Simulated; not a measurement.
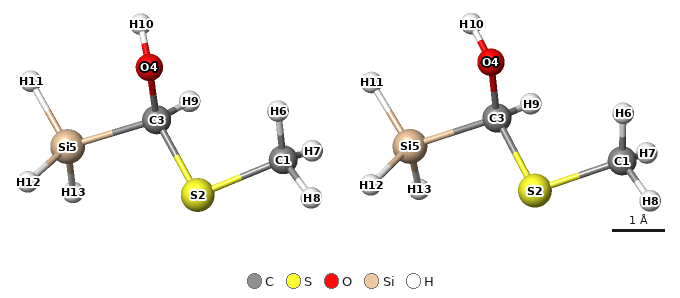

Two geometries of C2H8OSSi, drawn at one scale. One is the start of a relaxation, the other its converged end. A ball-and-stick model, seen at a tilt.

All numbers below come from RKS PBE0-D4/def2-TZVP. Set-up: force threshold 0.005 eV/Å; at most 150 steps.

> Which one is relaxed?

The right one is the relaxed one. The start comes from PBE-D4/def2-SVP. H10 moves most after the best rigid fit: 0.19 Å. By element the largest moves are H 0.19 Å, S 0.16 Å, O 0.12 Å, Si 0.05 Å, C 0.05 Å. Among the contacts that change: S2–C3 1.810 → 1.782 Å, C1–S2 1.824 → 1.800 Å, C3–Si5 1.926 → 1.904 Å, Si5–H13 1.505 → 1.485 Å. Bond angles that change, for instance: O4–C3–Si5 110.3° → 112.3°. The energy falls by 1.46 kcal/mol in 9 geometry steps. The largest force component goes from 0.63 to 0.0018 eV/Å.

Cost: the PBE0-D4/def2-TZVP relaxation behind this (13 atoms in its input) took 36 s of wall time on 4 threads of Arm Neoverse V2. The host was shared with other jobs. The program was a development build.
